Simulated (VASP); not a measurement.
# Pd: surface energy and work function by face, part 3 of 4

Which face of Pd is cheapest, and which holds its electrons hardest?

VASP 6.6.1; PBE; plane waves and PAW (Pd).

So far. Step 4 (Relaxing the slab, 7 atoms, face Pd(111)): The run ended after 2 ionic steps, 0.000 eV below its first step, once the forces on the free atoms met EDIFFG = -0.03. Step 5 (Vacuum level and density of states, 7 atoms, face …): The vacuum level lies 5.26 eV above the Fermi level at the upper face; both faces agree, as the slab has next to no dipole.

## Step 6: Relaxing the slab, 7 atoms, face Pd(100)

Contents of INCAR:

```
SYSTEM = Pd
PREC = Normal
ENCUT = 320
EDIFF = 1E-05
NELM = 120
ISMEAR = 1
SIGMA = 0.15
LREAL = .FALSE.
ALGO = Fast
GGA = PE
NBANDS = 43
LASPH = .TRUE.
LORBIT = 11
LWAVE = .FALSE.
LCHARG = .FALSE.
KPAR = 4
IBRION = 2
NSW = 40
ISIF = 2
EDIFFG = -0.03
POTIM = 0.4
MAXMIX = 40
```

Contents of POSCAR:

```
Pd
1.0
    2.7848476653      0.0000000000      0.0000000000
    0.0000000000      2.7848476653      0.0000000000
    0.0000000000      0.0000000000     26.8151080122
Pd
7
Direct
    0.0000000000      0.0000000000      0.2796930700
    0.5000000000      0.5000000000      0.3531287200
    0.0000000000      0.0000000000      0.4265643600
    0.5000000000      0.5000000000      0.5000000000
    0.0000000000      0.0000000000      0.5734356400
    0.5000000000      0.5000000000      0.6468712800
    0.0000000000      0.0000000000      0.7203069300
```

Contents of KPOINTS:

```
Automatic mesh
0
Gamma
11 11 1
0 0 0
```

The projector-augmented-wave data sets are Pd (PBE family, release 64).

Launch:

```console
$ mpirun -np 4 vasp_std
```

The log of the run:

```text
[... set-up lines as in an earlier step ...]
 entering main loop
       N       E                     dE             d eps       ncg     rms          rms(c)
DAV:   1     0.346414004892E+03    0.34641E+03   -0.26379E+04  1873   0.100E+03
DAV:   2    -0.214460775523E+02   -0.36786E+03   -0.35091E+03  2068   0.262E+02
DAV:   3    -0.362815010937E+02   -0.14835E+02   -0.13988E+02  2087   0.494E+01
DAV:   4    -0.367701844096E+02   -0.48868E+00   -0.48214E+00  2084   0.874E+00
DAV:   5    -0.367847398933E+02   -0.14555E-01   -0.14547E-01  2127   0.154E+00    0.169E+01
RMM:   6    -0.351199220978E+02    0.16648E+01   -0.51191E+00  1817   0.124E+01    0.841E+00
RMM:   7    -0.351161349378E+02    0.37872E-02   -0.79238E-01  1816   0.343E+00    0.442E+00
RMM:   8    -0.361506932970E+02   -0.10346E+01   -0.10526E+00  1836   0.473E+00    0.101E+01
RMM:   9    -0.358786969258E+02    0.27200E+00   -0.66244E-01  1819   0.362E+00    0.789E+00
RMM:  10    -0.351327758794E+02    0.74592E+00   -0.31215E-01  1815   0.259E+00    0.264E+00
RMM:  11    -0.350924139686E+02    0.40362E-01   -0.70941E-02  1817   0.118E+00    0.247E+00
RMM:  12    -0.350478683745E+02    0.44546E-01   -0.22634E-02  1818   0.667E-01    0.109E+00
RMM:  13    -0.350386593647E+02    0.92090E-02   -0.34524E-03  1819   0.264E-01    0.460E-01
RMM:  14    -0.350377160622E+02    0.94330E-03   -0.14644E-03  1821   0.136E-01    0.402E-01
RMM:  15    -0.350364536243E+02    0.12624E-02   -0.10796E-03  1845   0.128E-01    0.138E-01
RMM:  16    -0.350362380707E+02    0.21555E-03   -0.67784E-04  1821   0.977E-02    0.780E-02
RMM:  17    -0.350362217032E+02    0.16368E-04   -0.12523E-04  1735   0.493E-02    0.505E-02
RMM:  18    -0.350362577379E+02   -0.36035E-04   -0.79316E-05  1624   0.395E-02    0.207E-02
RMM:  19    -0.350363362907E+02   -0.78553E-04   -0.29345E-05  1171   0.199E-02    0.269E-02
RMM:  20    -0.350363971749E+02   -0.60884E-04   -0.20655E-05  1116   0.143E-02    0.615E-03
RMM:  21    -0.350364407032E+02   -0.43528E-04   -0.91824E-06  1048   0.100E-02    0.745E-03
RMM:  22    -0.350364730845E+02   -0.32381E-04   -0.48935E-06  1025   0.767E-03    0.307E-03
RMM:  23    -0.350365105291E+02   -0.37445E-04   -0.20420E-06   521   0.426E-03    0.322E-03
RMM:  24    -0.350365260825E+02   -0.15553E-04   -0.59152E-07   431   0.362E-03    0.204E-03
RMM:  25    -0.350365396909E+02   -0.13608E-04   -0.86672E-07   380   0.346E-03    0.555E-04
RMM:  26    -0.350365410113E+02   -0.13204E-05   -0.17284E-07   246   0.292E-03
   1 F= -.35036541E+02 E0= -.35032660E+02  d E =-.350365E+02
 curvature:   0.00 expect dE= 0.000E+00 dE for cont linesearch  0.000E+00
 trial: gam= 0.00000 g(F)=  0.184E-02 g(S)=  0.000E+00 ort = 0.000E+00 (trialstep = 0.100E+01)
 search vector abs. value=  0.184E-02
 bond charge predicted
       N       E                     dE             d eps       ncg     rms          rms(c)
DAV:   1    -0.350375481009E+02   -0.10084E-02   -0.42487E-01  1845   0.262E+00    0.106E-01
RMM:   2    -0.350377518040E+02   -0.20370E-03   -0.51783E-03  1820   0.399E-01    0.649E-02
RMM:   3    -0.350379968065E+02   -0.24500E-03   -0.82731E-04  1841   0.156E-01    0.680E-02
RMM:   4    -0.350380142331E+02   -0.17427E-04   -0.17274E-04  1792   0.697E-02    0.501E-02
RMM:   5    -0.350379972384E+02    0.16995E-04   -0.58906E-05  1637   0.400E-02    0.197E-02
RMM:   6    -0.350379932410E+02    0.39974E-05   -0.19696E-05  1050   0.208E-02
   2 F= -.35037993E+02 E0= -.35034071E+02  d E =-.145223E-02
[...]
3 F= -.35038483E+02 E0= -.35034537E+02  d E =-.194242E-02
[...]
4 F= -.35038628E+02 E0= -.35034628E+02  d E =-.208746E-02
[...]
5 F= -.35038692E+02 E0= -.35034720E+02  d E =-.215061E-02
[...]
6 F= -.35038695E+02 E0= -.35034708E+02  d E =-.215429E-02
[...]
7 F= -.35038701E+02 E0= -.35034723E+02  d E =-.216008E-02
[...]
8 F= -.35038702E+02 E0= -.35034719E+02  d E =-.216085E-02
 curvature:  -0.77 expect dE=-0.137E-03 dE for cont linesearch -0.617E-05
 ZBRENT: accuracy reached
 trial: gam= 0.16332 g(F)=  0.179E-03 g(S)=  0.000E+00 ort =-0.122E-03 (trialstep = 0.127E+01)
 search vector abs. value=  0.188E-03
 bond charge predicted
       N       E                     dE             d eps       ncg     rms          rms(c)
DAV:   1    -0.350387976571E+02   -0.98651E-04   -0.69617E-02  1809   0.107E+00    0.433E-02
RMM:   2    -0.350388505069E+02   -0.52850E-04   -0.66385E-04  1814   0.152E-01    0.257E-02
RMM:   3    -0.350388553458E+02   -0.48389E-05   -0.12605E-04  1755   0.594E-02    0.252E-02
RMM:   4    -0.350388686285E+02   -0.13283E-04   -0.27323E-05  1082   0.265E-02    0.165E-02
RMM:   5    -0.350388764398E+02   -0.78113E-05   -0.17340E-05   965   0.186E-02
   9 F= -.35038876E+02 E0= -.35034837E+02  d E =-.174578E-03
 trial-energy change:   -0.000175  1 .order   -0.000145   -0.000202   -0.000088
 step:   2.2580(harm=  2.2580)  dis= 0.00352  next Energy=   -35.038881 (dE=-0.179E-03)
 reached required accuracy - stopping structural energy minimisation
```

Elapsed: 33 s, on 4 MPI ranks of Intel Xeon 6975P-C (Granite Rapids), shared host; peak memory 0.74 GiB.

Parts of OUTCAR (step 6):

```text
   k-points           NKPTS =     21   k-points in BZ     NKDIM =     21   number of bands    NBANDS=     43

   ENCUT  =  320.0 eV  23.52 Ry    4.85 a.u.   4.06  4.06 39.11*2*pi/ulx,y,z

   NELECT =      70.0000    total number of electrons

 E-fermi :   2.2740

 k-point     1 :       0.0000    0.0000    0.0000
  band No.  band energies     occupation
    ...
     34       2.0288      2.04298
     35       2.1933      1.78051
     36       2.1933      1.78051
     37       2.2245      1.52557
     38       2.2583      1.17567
     39       2.4642     -0.07037
     40       2.4642     -0.07037
     41       2.9937     -0.00000
     42       4.3444     -0.00000
     43       5.2199     -0.00000

  Total       -2.4862620     -2.4862620     -0.6162380      0.0000000      0.0000000      0.0000000
  in kB      -19.1546856    -19.1546856     -4.7476276      0.0000000      0.0000000      0.0000000
  external PRESSURE =     -14.3523330 kB  Pullay stress =       0.0000000 kB

 POSITION                                       TOTAL-FORCE (eV/Angst)
 -----------------------------------------------------------------------------------
      0.00000      0.00000      7.51082        -0.000000     -0.000000      0.006214
      1.39242      1.39242      9.45884         0.000000      0.000000      0.012154
      2.78485      0.00000     11.43679         0.000000      0.000000     -0.016791
      1.39242      1.39242     13.40755         0.000000     -0.000000     -0.000000
      0.00000      2.78485     15.37832         0.000000     -0.000000      0.016791
      1.39242      1.39242     17.35627        -0.000000     -0.000000     -0.012154
      0.00000      0.00000     19.30429        -0.000000     -0.000000     -0.006214
 -----------------------------------------------------------------------------------
    total drift:                               -0.000000      0.000000     -0.000000

  FREE ENERGIE OF THE ION-ELECTRON SYSTEM (eV)
  ---------------------------------------------------
  free  energy   TOTEN  =       -35.0388764398 eV

  energy  without entropy=      -35.0267573026  energy(sigma->0) =      -35.03483673

[... 1 part as in an earlier step ...]

[... 15 further parts left out ...]
```

CONTCAR:

```
Pd
   1.00000000000000
     2.7848476653000001    0.0000000000000000    0.0000000000000000
     0.0000000000000000    2.7848476653000001    0.0000000000000000
     0.0000000000000000    0.0000000000000000   26.8151080121999996
  Pd
     7
Direct
     0.0000000000000000    0.0000000000000000    0.2800965407702427
     0.5000000000000000    0.5000000000000000    0.3527429254000876
     1.0000000000000000    0.0000000000000000    0.4265054160241457
     0.5000000000000000    0.5000000000000000    0.5000000000000000
     0.0000000000000000    1.0000000000000000    0.5734945839758542
     0.5000000000000000    0.5000000000000000    0.6472570745999123
     0.0000000000000000    0.0000000000000000    0.7199034592297575
```

The run keeps the 16 symmetry operations of its start, so it cannot find a distortion of lower symmetry.

Relaxation path:

```
step  energy less that of the first step (eV)  largest force (eV/Å)
   1                                   0.0000                0.1149
   2                                  -0.0015                0.0593
   3                                  -0.0019                0.0347
   4                                  -0.0021                0.0492
   5                                  -0.0022                0.0363
   6                                  -0.0022                0.0438
   7                                  -0.0022                0.0385
   8                                  -0.0022                0.0411
   9                                  -0.0023                0.0168
```

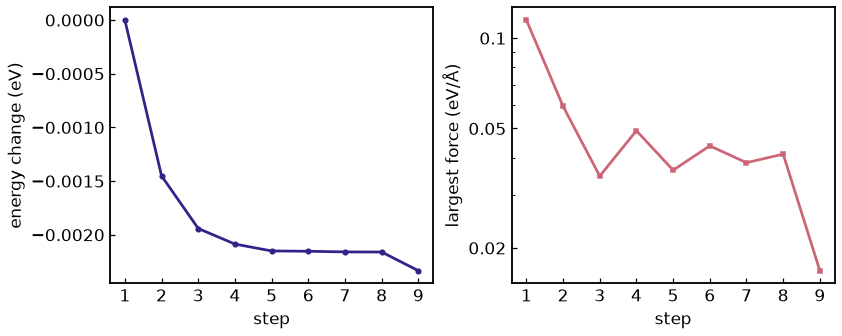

Energy and largest force along the relaxation.

The atoms that moved most (Å):

```
atom     dx     dy      dz  length
 Pd1  0.000  0.000   0.011   0.011
 Pd7  0.000  0.000  -0.011   0.011
 Pd2  0.000  0.000  -0.010   0.010
 Pd6  0.000  0.000   0.010   0.010
```

The relaxed structure:

```xyz
7
Lattice="2.7848 0.0000 0.0000 0.0000 2.7848 0.0000 0.0000 0.0000 26.8151" Properties=species:S:1:pos:R:3
Pd    0.0000    0.0000    7.5108
Pd    1.3924    1.3924    9.4588
Pd    0.0000    0.0000   11.4368
Pd    1.3924    1.3924   13.4076
Pd    0.0000    0.0000   15.3783
Pd    1.3924    1.3924   17.3563
Pd    0.0000    0.0000   19.3043
```

Numbers from this step:

```yaml
electronic_cycles: 59
free_energy_toten: -35.04 eV
energy_at_zero_smearing: -35.03 eV
fermi_energy: 2.274 eV
```

The run ended after 9 ionic steps, 0.002 eV below its first step, once the forces on the free atoms met EDIFFG = -0.03.

## Step 7: Vacuum level and density of states, 7 atoms, face Pd(100)

Contents of INCAR:

```
SYSTEM = Pd
PREC = Normal
ENCUT = 320
EDIFF = 1E-06
NELM = 120
ISMEAR = 1
SIGMA = 0.15
LREAL = .FALSE.
ALGO = Fast
GGA = PE
NBANDS = 43
LASPH = .TRUE.
LORBIT = 11
LWAVE = .FALSE.
LCHARG = .TRUE.
KPAR = 4
IDIPOL = 3
LDIPOL = .TRUE.
DIPOL = 0.5 0.5 0.5
LVHAR = .TRUE.
LVACPOTAV = .TRUE.
NEDOS = 1500
```

Contents of POSCAR:

```
Pd
1.0
    2.7848476653      0.0000000000      0.0000000000
    0.0000000000      2.7848476653      0.0000000000
    0.0000000000      0.0000000000     26.8151080122
Pd
7
Direct
    0.0000000000      0.0000000000      0.2800965408
    0.5000000000      0.5000000000      0.3527429254
    0.0000000000      0.0000000000      0.4265054160
    0.5000000000      0.5000000000      0.5000000000
    0.0000000000      0.0000000000      0.5734945840
    0.5000000000      0.5000000000      0.6472570746
    0.0000000000      0.0000000000      0.7199034592
```

KPOINTS is that of step 6.

Launch:

```console
$ mpirun -np 4 vasp_std
```

The log of the run:

```text
[... set-up lines as in an earlier step ...]
 entering main loop
       N       E                     dE             d eps       ncg     rms          rms(c)
DAV:   1     0.346760647654E+03    0.34676E+03   -0.26384E+04  1873   0.100E+03
DAV:   2    -0.214447319560E+02   -0.36821E+03   -0.35155E+03  2068   0.262E+02
DAV:   3    -0.362905735453E+02   -0.14846E+02   -0.14016E+02  2084   0.494E+01
DAV:   4    -0.367806322422E+02   -0.49006E+00   -0.48325E+00  2111   0.873E+00
DAV:   5    -0.367942643913E+02   -0.13632E-01   -0.13622E-01  2111   0.150E+00    0.170E+01
RMM:   6    -0.351333406817E+02    0.16609E+01   -0.51215E+00  1846   0.124E+01    0.845E+00
RMM:   7    -0.375138518866E+02   -0.23805E+01   -0.15114E+00  1887   0.507E+00    0.139E+01
RMM:   8    -0.351951511568E+02    0.23187E+01   -0.73516E-01  1935   0.401E+00    0.416E+00
RMM:   9    -0.356209623125E+02   -0.42581E+00   -0.10136E+00  1991   0.438E+00    0.796E+00
RMM:  10    -0.352351691650E+02    0.38579E+00   -0.49665E-01  1899   0.352E+00    0.457E+00
RMM:  11    -0.350753772268E+02    0.15979E+00   -0.82718E-02  1886   0.129E+00    0.182E+00
RMM:  12    -0.350576800091E+02    0.17697E-01   -0.21333E-02  1939   0.651E-01    0.163E+00
RMM:  13    -0.350401274250E+02    0.17553E-01   -0.10005E-02  1925   0.446E-01    0.354E-01
RMM:  14    -0.350389630936E+02    0.11643E-02   -0.13899E-03  1945   0.142E-01    0.194E-01
RMM:  15    -0.350385683566E+02    0.39474E-03   -0.41127E-04  1974   0.811E-02    0.812E-02
RMM:  16    -0.350385304001E+02    0.37956E-04   -0.13517E-04  2006   0.454E-02    0.302E-02
RMM:  17    -0.350385712026E+02   -0.40802E-04   -0.10952E-04  2046   0.387E-02    0.244E-02
RMM:  18    -0.350386292842E+02   -0.58082E-04   -0.26983E-05  1909   0.169E-02    0.344E-02
RMM:  19    -0.350387165913E+02   -0.87307E-04   -0.31208E-05  2022   0.178E-02    0.720E-03
RMM:  20    -0.350387629849E+02   -0.46394E-04   -0.92808E-06  1557   0.955E-03    0.474E-03
RMM:  21    -0.350388044497E+02   -0.41465E-04   -0.41561E-06  1380   0.614E-03    0.533E-03
RMM:  22    -0.350388370916E+02   -0.32642E-04   -0.16777E-06  1217   0.445E-03    0.218E-03
RMM:  23    -0.350388598118E+02   -0.22720E-04   -0.12930E-06  1190   0.282E-03    0.164E-03
RMM:  24    -0.350388672781E+02   -0.74663E-05   -0.49927E-07   669   0.151E-03    0.632E-04
RMM:  25    -0.350388699923E+02   -0.27142E-05   -0.29581E-07   589   0.135E-03    0.256E-04
RMM:  26    -0.350388704611E+02   -0.46882E-06   -0.87021E-08   406   0.109E-03
 [... a notice as in an earlier step ...]

   1 F= -.35038870E+02 E0= -.35034829E+02  d E =-.121255E-01
```

Elapsed: 12 s, on 4 MPI ranks; peak memory 0.72 GiB; 46 s of CPU time.

Parts of OUTCAR (step 7):

```text
   NELECT =      70.0000    total number of electrons

 dipolmoment           0.000000      0.000000      0.000000 electrons x Angstroem

 E-fermi :   2.2737

 k-point     1 :       0.0000    0.0000    0.0000
  band No.  band energies     occupation
    ...
     34       2.0286      2.04297
     35       2.1931      1.77995
     36       2.1931      1.77995
     37       2.2245      1.52408
     38       2.2582      1.17456
     39       2.4639     -0.07037
     40       2.4639     -0.07037
     41       2.9929     -0.00000
     42       4.3445     -0.00000
     43       5.2203     -0.00000

  Total       -2.4930916     -2.4930916     -0.6422240      0.0000000     -0.0000000      0.0000000
  in kB      -19.2073026    -19.2073026     -4.9478288      0.0000000     -0.0000000      0.0000000
  external PRESSURE =     -14.4541446 kB  Pullay stress =       0.0000000 kB

 POSITION                                       TOTAL-FORCE (eV/Angst)
 -----------------------------------------------------------------------------------
      0.00000      0.00000      7.51082         0.000000     -0.000000      0.010009
      1.39242      1.39242      9.45884        -0.000000     -0.000000      0.013421
      0.00000      0.00000     11.43679        -0.000000      0.000000     -0.022960
      1.39242      1.39242     13.40755        -0.000000     -0.000000      0.000000
      0.00000      0.00000     15.37832         0.000000      0.000000      0.022960
      1.39242      1.39242     17.35627        -0.000000     -0.000000     -0.013421
      0.00000      0.00000     19.30429        -0.000000     -0.000000     -0.010009
 -----------------------------------------------------------------------------------
    total drift:                                0.000000      0.000000      0.000000

  FREE ENERGIE OF THE ION-ELECTRON SYSTEM (eV)
  ---------------------------------------------------
  free  energy   TOTEN  =       -35.0388704611 eV

  energy  without entropy=      -35.0267449234  energy(sigma->0) =      -35.03482862

 vacuum level on the upper side and lower side of the slab         7.349         7.349

[... 8 parts as in an earlier step ...]

[... 9 further parts left out ...]
```

Numbers from this step:

| Quantity | Value |
| --- | --- |
| electronic cycles | 26 |
| vacuum levels | 7.361, 7.361 eV |
| work functions of the upper and lower face | 5.087, 5.087 eV |

The planar average of the electrostatic potential oscillates, so the rows of the table below give means over windows of 2.01 Å about each position, cut where the curve ends. Its maxima inside the range that stand out by 2 % of the span (Å: eV): 8.5: -0.886, 10.5: -0.912, 12.4: -0.851, 14.4: -0.851, 16.3: -0.912, 18.3: -0.886. Its minima: 7.5: -16.1, 9.5: -16.3, 11.4: -16.3, 13.4: -16.3, 15.4: -16.3, 17.3: -16.3, 19.3: -16.1.

Zero at the Fermi level. The planar average of the electrostatic potential by height; means over each step:

```
height (Å)  planar average of the electrostatic potential (eV)
      1.00                                                5.09
      3.01                                                5.09
      5.02                                                4.93
      7.03                                               -6.86
      9.04                                               -9.20
     11.05                                               -9.13
     13.06                                               -9.15
     15.07                                               -9.14
     17.08                                               -9.07
     19.09                                               -8.82
     21.10                                                4.04
     23.11                                                5.08
     25.12                                                5.09
```

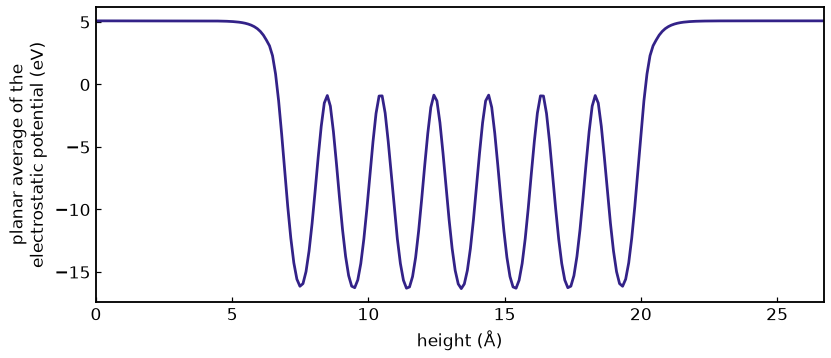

Planar average of the electrostatic potential against height.

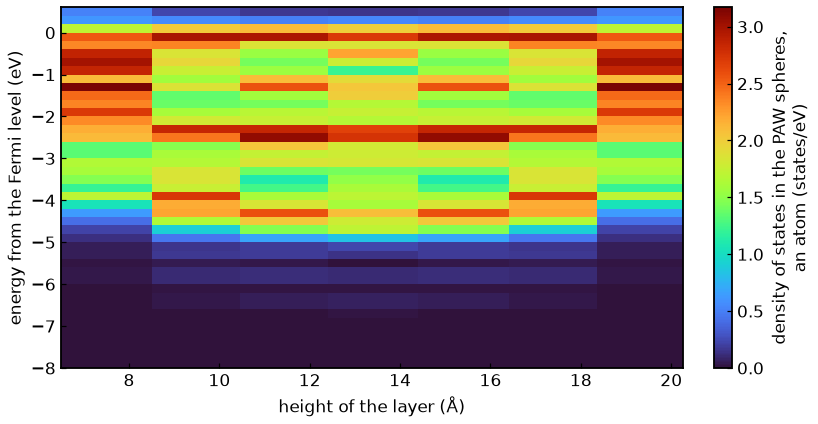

Density of states in the PAW spheres, an atom over height of the layer and energy from the Fermi level.

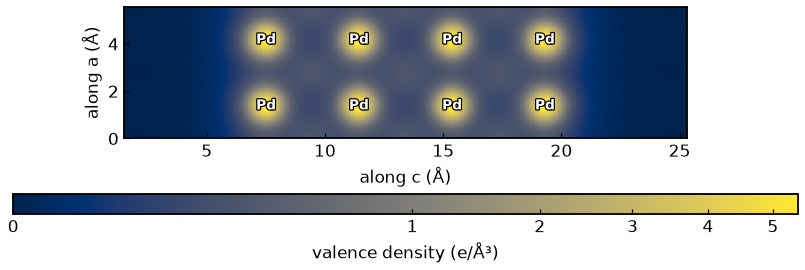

Valence density in the ca plane at fractional y = 0.000, with atoms of Pd within 0.2 Å of it. It is the smooth field of the valence electrons, not physical close to the nuclei. The map starts off the cell's origin, so that atoms lie inside it. The colour scale is stretched toward low values. The far vacuum is left out of the map.

The map of layer states is cut here 0.5 eV above the Fermi level, so it leaves out the states above that.

The vacuum level lies 5.09 eV above the Fermi level at the upper face; both faces agree, as the slab has next to no dipole.

The program found no field-free point at its default tolerance, and its printed vacuum level lies off the flat part of the planar average, by -0.01 eV at the upper face; the levels here are read from the flat part.

On this mesh the fine structure of the density of states is sampling noise, and high empty states may be cut by the number of bands.

(Part 3 of 4 ends here.)

[Lines on the potential files, build, host, timing and source positions are cut from VASP's logs without a mark.]

[Logs are printed without paths, hosts, clocks, repeated set-up lines and the standing remarks that a program may print on its own settings, such as how far it seeks lower states.]

[Hosts, paths, dates, database ids (printed as entryN), source tags and the programs' standing remarks are cut or masked in the printed files.]

[Runs that stopped without an error message from VASP are left out.]

[In band tables of VASP the shares of atoms and orbitals are scaled to a sum of 1 inside the atoms' spheres.]
